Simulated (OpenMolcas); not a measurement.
# H2S (hydrogen sulfide): a chain of runs, part 2 of 3

OpenMolcas 26.06.

**5. The energy along one coordinate at SC-NEVPT2(2,2)/ANO-R1 (sfX2C, pt2 variant SC-NEVPT2) (run 4)**

Contents of step4.input:

```
* H2S NEVPT2
>>> COPY $CurrDir/step2.RasOrb $Project.RasOrb
>>> ForEach K in (1, 2, 3, 4, 5, 6, 7, 8, 9)

&GATEWAY
 Coord
 $CurrDir/point$K.xyz
 Basis
 ANO-R1
 Group
 NoSym

&SEWARD

&RASSCF
 FileOrb
 $Project.RasOrb
 Spin
 1
 Nactel
 2 0 0
 Inactive
 8
 Ras2
 2
 OrbListing
 Nothing

&CASPT2
 SC-NEVPT2
 Frozen
 5
>>> EndDo
```

Started as:

```console
$ export MOLCAS_MEM=1860
$ pymolcas step4.input > step4.log
```

The program printed:

```text
--- Start Module: gateway ---

                                              &GATEWAY

                       available to each process: 1.9 GB of memory, 1 thread

++    Symmetry information:
      ---------------------

                    Character Table for C1

                             E
                    a        1  x, y, xy, Rz, z, xz, Ry, yz, Rx, I
--

++    Basis set information:
      ----------------------

      Basis set label: S.ANO-R...4S3P1D.

      Electronic valence basis set:
      ------------------
      Associated Effective Charge  16.000000 au
      Associated Actual Charge     16.000000 au
      Nuclear Model: Finite nucleus - Gaussian distribution
        Gaussian exponent, Xi/bohr**(-2):  4.04080E+08

      Shell  nPrim  nBasis  Cartesian Spherical Contaminant
         s      17       4        X
         p      11       3        X
         d       7       1                 X

      Basis set label: H.ANO-R...2S1P.

      Electronic valence basis set:
      ------------------
      Associated Effective Charge   1.000000 au
      Associated Actual Charge      1.000000 au
      Nuclear Model: Finite nucleus - Gaussian distribution
        Gaussian exponent, Xi/bohr**(-2):  2.12482E+09

      Shell  nPrim  nBasis  Cartesian Spherical Contaminant
         s       7       2        X
         p       4       1        X
--

++    Molecular structure info:
      -------------------------

                    ************************************************
                    **** Cartesian Coordinates / bohr, angstrom ****
                    ************************************************

     Center  Label                x              y              z                     x              y              z
        1      S1               0.861186      -0.288573       0.445495              0.455720      -0.152706       0.235746
        2      H2               0.185004       1.885380       0.306892              0.097900       0.997700       0.162400
        3      H3              -1.196537      -1.113438      -0.783205             -0.633180      -0.589206      -0.414454

                    ***************************************
                    *    InterNuclear Distances / bohr    *
                    ***************************************

               1 S1            2 H2            3 H3
    1 S1       0.000000
    2 H2       2.280899        0.000000
    3 H3       2.534626        3.477049        0.000000

                    *******************************************
                    *    InterNuclear Distances / angstrom    *
                    *******************************************

               1 S1            2 H2            3 H3
    1 S1       0.000000
    2 H2       1.207000        0.000000
    3 H3       1.341266        1.839975        0.000000

                    **************************************
                    *    Valence Bond Angles / degree    *
                    **************************************
                          Atom centers                 Phi
                      2 H2       1 S1       3 H3        92.30
--

            Nuclear Potential Energy             13.61494548 au

--- Stop Module: gateway /rc=_RC_ALL_IS_WELL_ ---

--- Start Module: seward ---

                                              &SEWARD

                       available to each process: 1.9 GB of memory, 1 thread

               SEWARD will generate:
                  Multipole Moment integrals up to order  2
                  Kinetic Energy integrals
                  Nuclear Attraction integrals (finite nuclei - Gaussian type)
                  One-Electron Hamiltonian integrals
                  Velocity integrals
                  Relativistic X2C integrals
                  Orbital angular momentum around (  0.7801  -0.2486   0.4050 )
                  Velocity quadrupole around (  0.7801  -0.2486   0.4050 )
                  Atomic mean-field integrals
                  Two-Electron Repulsion integrals

                   Integrals are discarded if absolute value <: 1.00E-14
                   Integral cutoff threshold is set to       <: 1.00E-16

            Nuclear Potential Energy             13.61494548 au

      Basis set specifications :
      Symmetry species         a
      Basis functions           28

--- Stop Module: seward /rc=_RC_ALL_IS_WELL_ ---

--- Start Module: rasscf ---

                                              &RASSCF

                       available to each process: 1.9 GB of memory, 1 thread

      Header of the ONEINT file:
      --------------------------

      OrdInt status: non-squared

      Cartesian coordinates in angstrom:
      -----------------------------------------------------
      No.  Label        X            Y            Z
      -----------------------------------------------------
       1   S1         0.45572000  -0.15270600   0.23574600
       2   H2         0.09790000   0.99770000   0.16240000
       3   H3        -0.63318000  -0.58920600  -0.41445400
      -----------------------------------------------------
      Nuclear repulsion energy =   13.61494548

++    Wave function specifications:
      -----------------------------

      Number of closed shell electrons          16
      Number of electrons in active shells       2
      Max number of holes in RAS1 space          0
      Max nr of electrons in RAS3 space          0
      Number of inactive orbitals                8
      Number of active orbitals                  2
      Number of secondary orbitals              18
      Spin quantum number                      0.0
      State symmetry                             1
--

[... 75 lines left out ...]
      energy=    -399.794465
[... 15 lines left out ...]
      RASSCF energy for state  1                   -399.79446459
[... 91 lines left out ...]
      Natural orbitals for root   1 are written to the RASORB.1 file
[... 91 lines left out ...]
  FINAL PC-NEVPT2 RESULT:
[... 15 lines left out ...]
      Reference energy:        -399.7944645895
[... 232 lines left out ...]
                                         RASSCF iterations: Energy and convergence statistics
[... 22 lines left out ...]
      conf/sym  11     Coeff  Weight
[... 24 lines left out ...]
      Final state energy(ies):
[... 82 lines left out ...]
      Spin density orbitals for root   1 are written to the SPDORB.1 file
[... 92 lines left out ...]
      Reference energy:        -399.8081821630
[... 16 lines left out ...]
      Total energy:            -399.9355346006
[... 239 lines left out ...]
      Convergence after 12 iterations
[... 16 lines left out ...]
      Natural orbitals and occupation numbers for root  1
[... 23 lines left out ...]
::    RASSCF root number  1 Total energy:   -399.80280648
[... 90 lines left out ...]
 ###    WARNING: User changed nr of frozen orbitals.                         ###
[... 84 lines left out ...]
      Total energy:            -399.9303148764
[... 15 lines left out ...]
      Reference weight:           0.94636
[... 239 lines left out ...]
      Note: transformation to natural orbitals
[... 12 lines left out ...]
      *                                                    Final results                                                     *
[... 20 lines left out ...]
      Von Neumann Entropy (Root   1) =  0.19804
[... 135 lines left out ...]
      Imaginary shift                            0.00
[... 40 lines left out ...]
      Reference weight:           0.94523
[... 27 lines left out ...]
::    SC-NEVPT2 Root  1     Total energy:   -399.90662293
[... 228 lines left out ...]
      printout of CI-coefficients larger than  0.05 for root  1
[... 12 lines left out ...]
++    Final optimization conditions:
[... 46 lines left out ...]
      Dipole Moment (debye):
[... 124 lines left out ...]
 Compute H0 matrices for state    1
[... 29 lines left out ...]
  FINAL SC-NEVPT2 RESULT:
[... 159 lines left out ...]
      Nuclear repulsion energy =   10.22272835
[... 90 lines left out ...]
      energy=    -399.710150
[... 15 lines left out ...]
      RASSCF energy for state  1                   -399.71015001
[... 91 lines left out ...]
      Natural orbitals for root   1 are written to the RASORB.1 file
[... 91 lines left out ...]
  FINAL PC-NEVPT2 RESULT:
[... 15 lines left out ...]
      Reference energy:        -399.7101500088
[... 226 lines left out ...]
                                         RASSCF iterations: Energy and convergence statistics
[... 22 lines left out ...]
      conf/sym  11     Coeff  Weight
[... 24 lines left out ...]
      Final state energy(ies):
[... 82 lines left out ...]
      Spin density orbitals for root   1 are written to the SPDORB.1 file
[... 92 lines left out ...]
      Reference energy:        -399.6883631734
[... 16 lines left out ...]
      Total energy:            -399.8077823540
[... 233 lines left out ...]
      Convergence after 11 iterations
[... 16 lines left out ...]
      Natural orbitals and occupation numbers for root  1
[... 23 lines left out ...]
::    RASSCF root number  1 Total energy:   -399.67856331
[... 90 lines left out ...]
 ###    WARNING: User changed nr of frozen orbitals.                         ###
[... 84 lines left out ...]
      Total energy:            -399.7966831002
[... 15 lines left out ...]
      Reference weight:           0.94701
[... 239 lines left out ...]
      Note: transformation to natural orbitals
[... 12 lines left out ...]
      *                                                    Final results                                                     *
[... 20 lines left out ...]
      Von Neumann Entropy (Root   1) =  0.99496
[... 20 lines left out ...]
      Expectation values of various properties for root number:  1
      -----------------------------------------------------------

++    Molecular properties:
      ---------------------

      Charge (e):
                      =   -0.0000
      Dipole Moment (debye):
      Origin of the operator (angstrom)=    1.2232   -2.7368    0.3804
                   X= -7.4390E-01               Y= -3.6156E-01               Z= -4.5107E-01           Total=  9.4211E-01
      Quadrupole Moment (debye*angstrom):
      Origin of the operator (angstrom)=    1.2232   -2.7368    0.3804
                  XX= -1.4454E+01              XY=  3.2018E-01              XZ=  1.5931E+00              YY= -1.4509E+01
                  YZ=  4.7667E-01              ZZ= -1.6336E+01
      In traceless form (debye*angstrom)
                  XX=  9.6757E-01              XY=  4.8028E-01              XZ=  2.3897E+00              YY=  8.8652E-01
                  YZ=  7.1500E-01              ZZ= -1.8541E+00
--

      LoProp population analysis for root number:  1
      -----------------------------------------------

++    LoProp analysis:
      ----------------

++    Static properties:
      ------------------

      LoProp Charges per center

                   S1       H2       H3
      Nuclear     16.0000   1.0000   1.0000
      Electronic -16.1860  -1.0019  -0.8121

      Total       -0.1860  -0.0019   0.1879
--

      Natural Bond Order analysis for root number:  1

++    Natural Bond Order analysis
      ---------------------------
      Based on LoProp computed density
      -------------------------------------------------------------------------------------
      Atom A       Atom B       Bond Order
      -------------------------------------------------------------------------------------
      NBO located      0.998 non-bonded electrons on atom S1
      NBO located      1.000 non-bonded electrons on atom S1
      NBO located      1.000 non-bonded electrons on atom S1
      NBO located      1.000 non-bonded electrons on atom S1
      NBO located      1.000 non-bonded electrons on atom S1
      The remaining    4.378 electrons are to be considered as diffuse
--

--

      Average orbitals are written to the RASORB file
      Natural orbitals for root   1 are written to the RASORB.1 file
      Spin density orbitals for root   1 are written to the SPDORB.1 file

--- Stop Module: rasscf /rc=_RC_ALL_IS_WELL_ ---

--- Start Module: caspt2 ---

                                              &CASPT2

                       available to each process: 1.9 GB of memory, 1 thread

 ###############################################################################
 ###    WARNING: User changed nr of frozen orbitals.                         ###
 ###############################################################################

++    Wave function specifications:
      -----------------------------

      Number of closed shell electrons           6
      Number of electrons in active shells       2
      Max number of holes in RAS1 space          0
      Max number of electrons in RAS3 space      0
      Number of inactive orbitals                3
      Number of active orbitals                  2
      Number of secondary orbitals              18
      Spin quantum number                      0.0
      State symmetry                             1
      Number of CSFs                             3
      Number of CASSCF root(s) available         1
      NEVPT2 state passed to geometry opt.       1
      A file JOBMIX will be created
      This is a CASSCF or RASSCF reference function
--

++    Orbital specifications:
      -----------------------

      Symmetry species                           1
                                                 a
      Frozen orbitals                            5
      Inactive orbitals                          3
      Active orbitals                            2
      Secondary orbitals                        18
      Deleted orbitals                           0
      Number of basis functions                 28
--

++    NEVPT2 specifications:
      ----------------------

      Type of calculation                        SS-NEVPT2
      Internal contraction for energies          partially and strongly contracted
                                                 (PC-NEVPT2 and SC-NEVPT2)
      Denominator threshold for SC-NEVPT2        1.00E-09
      Fock operator                              state-specific
      0th-order Hamiltonian                      DYALL
      IPEA shift                                 0.00
      Real shift                                 0.00
      Imaginary shift                            0.00
      The input orbitals will be transformed to quasi-canonical
--

--------------------------------------------------------------------------------
 Estimated memory requirements:
  POLY3 :                   250070
  RHS:                      253113
  SIGMA :                   254104
  PRPCTL:                        0
 Available workspace:    232491066

++ NEVPT2 computation for group   1

********************************************************************************
 Multi-State initialization phase begins for group   1
--------------------------------------------------------------------------------
********************************************************************************
 Compute H0 matrices for state    1
--------------------------------------------------------------------------------
--------------------------------------------------------------------------------
 H0 matrices have been computed.

********************************************************************************
  NEVPT2 EQUATION SOLUTION
--------------------------------------------------------------------------------

  Total nr of NEVPT2 parameters:
   Before reduction:        5040
   After  reduction:        4188

 Variance of |WF0>:       0.2666014879
-----------------------------------------------------------------------------------------------------------------------------

  FINAL PC-NEVPT2 RESULT:

      Reference energy:        -399.6758826527
      E2 (Non-variational):      -0.1176913711
      E2 (Variational):          -0.1176913711
      Total energy:            -399.7935740239
      Residual norm:              0.0000000000
      Reference weight:           0.94715

      Contributions to the PC-NEVPT2 correlation energy
      Active & Virtual Only:         -0.0000272344
      One Inactive Excited:          -0.0342900380
      Two Inactive Excited:          -0.0833740987

  FINAL SC-NEVPT2 RESULT:

      Reference energy:        -399.6758826527
      E2 (Non-variational):      -0.1176856265
      E2 (Variational):          -0.1176856265
      Total energy:            -399.7935682792
      Residual norm:              0.0000000000
      Reference weight:           0.94716

      Contributions to the SC-NEVPT2 correlation energy
      Active & Virtual only:         -0.0000272353
      One Inactive Excited:          -0.0342843859
      Two Inactive Excited:          -0.0833740053

   (Skip denominator check etc. with SC-NEVPT2 wavefunction)

   (Skipping property calculation,
    use PROP keyword to activate)
--

  Total SC-NEVPT2 energies:
::    SC-NEVPT2 Root  1     Total energy:   -399.79356828

  A NEW JOBIPH FILE NAMED 'JOBMIX' IS PREPARED.
********************************************************************************
--- Stop Module: caspt2 /rc=_RC_ALL_IS_WELL_ ---

>>> END FOREACH

.##################.
.# Happy landing! #.
.##################.

    Timing: Wall=12.27 User=9.13 System=3.03
```

Run time: 13 s. Hardware: 1 thread of Intel Xeon 6975P-C (Granite Rapids), shared host; peak memory 0.41 GiB.

The scan, from its lowest point:

```csv
H2–S1 (Å),energy (kJ/mol)
1.207,37.2
1.341,0.0
1.475,13.8
1.676,75.9
1.945,174.6
2.280,271.7
2.682,335.4
3.219,364.6
4.024,372.7
```

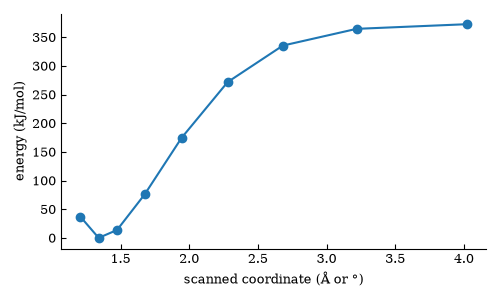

Energy along the scan.

[end of part 2 of 3]
